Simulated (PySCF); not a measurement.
# Atomic calculation for No

No, configuration 1s2 2s2 2p6 3s2 3p6 3d10 4s2 4p6 4d10 4f14 5s2 5p6 5d10 5f14 6s2 6p6 7s1 7p1, multiplicity 1. Computed at this level: unrestricted LDA, cc-pVDZ-X2C, spin-free X2C-1e, Gaussian nucleus (PySCF).

### Input file
```python
from pyscf import gto, scf, dft, mp, cc
import basis_set_exchange as bse
mol = gto.M(atom="No 0 0 0", charge=0, spin=0, symmetry="D2h",
            basis=gto.basis.parse(bse.get_basis("cc-pVDZ-X2C", elements=["No"], fmt="nwchem")),
            nucmod="G")
mf = dft.UKS(mol, xc="LDA,VWN").sfx2c1e()
mf.irrep_nelec = {'Ag': (12, 13), 'B1g': (3, 3), 'B2g': (3, 3), 'B3g': (3, 3), 'Au': (2, 2), 'B1u': (9, 9), 'B2u': (10, 9), 'B3u': (9, 9)}
mf.kernel()
```

The script is an equivalent of what the driver set up; the driver started from orbitals of its own, so the log can be shorter than this script's would be, and it computed the properties (radii, ⟨L²⟩, response) afterwards. It held the occupations shell by shell, which the script's counts by irreducible representation don't always enforce.

Hardware: 1 CPU thread, shared host.

### Log (extracts)
```
damping factor = 0
level_shift factor = 0
DIIS = <class 'pyscf.scf.diis.CDIIS'>
diis_start_cycle = 1
diis_space = 10
diis_damp = 0
SCF conv_tol = 1e-09
SCF conv_tol_grad = None
number electrons alpha = 51  beta = 51
XC functionals = LDA,VWN
    P. A. M. Dirac.,  Math. Proc. Cambridge Philos. Soc. 26, 376 (1930)
    F. Bloch.,  Z. Phys. 57, 545 (1929)
    S. H. Vosko, L. Wilk, and M. Nusair.,  Can. J. Phys. 58, 1200 (1980)
cycle= 1 E= -36560.9593825257  delta_E= -0.0145  |g|= 0.431  |ddm|= 0.851
cycle= 2 E= -36560.8733838837  delta_E= 0.086  |g|= 0.927  |ddm|= 0.521
cycle= 3 E= -36560.9834642849  delta_E= -0.11  |g|= 0.0101  |ddm|= 0.365
cycle= 4 E= -36560.983485818  delta_E= -2.15e-05  |g|= 0.00542  |ddm|= 0.0174
cycle= 5 E= -36560.9834908503  delta_E= -5.03e-06  |g|= 3.95e-05  |ddm|= 0.00537
cycle= 6 E= -36560.9834908509  delta_E= -6.26e-10  |g|= 4.64e-06  |ddm|= 0.000295
converged SCF energy = -36560.9834908509  <S^2> = 1.000244  2S+1 = 2.2362862
```

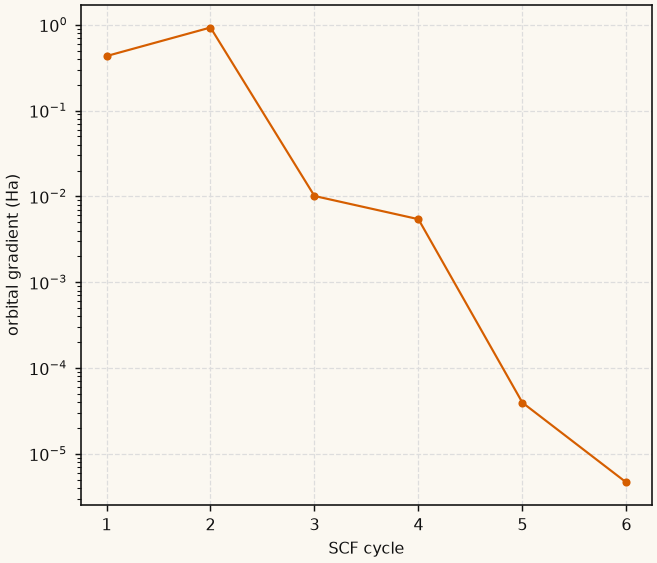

**Figure 1.** Convergence: orbital gradient against the SCF cycle. The residual comes down, with one marked jump up, by a factor of about 2, at step 2. It goes from 0.43 to 4.6×10⁻⁶ in 6 steps.

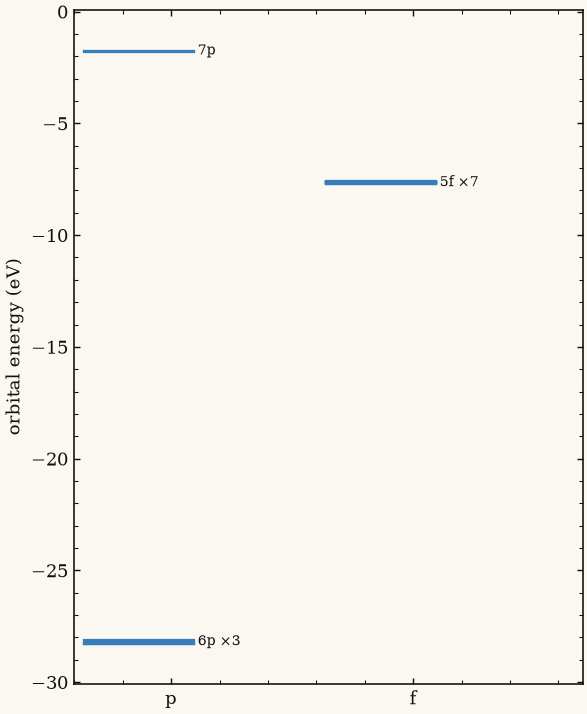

**Figure 2.** Orbital energies of the mean field, from the top down to −28.2 eV, by angular momentum; ×n counts the orbitals under one label. Empty levels that the record names by l alone aren't drawn. The highest filled orbital is 7p at −1.76 eV, the lowest empty one s at −5.25 eV.

### Summary

| quantity | value |
| --- | --- |
| outcome | converged |
| total energy | −36560.9835 hartree |
| ⟨S²⟩ | 1.000 |
| ⟨L²⟩ | 2.02 |
| SCF iterations | 6 |
| CPU time | 4.3 s (integrals apart) |

### Remarks

The driver held the occupations shell by shell, and empty s levels lie below the filled 7p. This is not the ground configuration of the species. ⟨S²⟩ is 1.00 where a pure state of this multiplicity has 0.00, so the determinant is spin-contaminated.
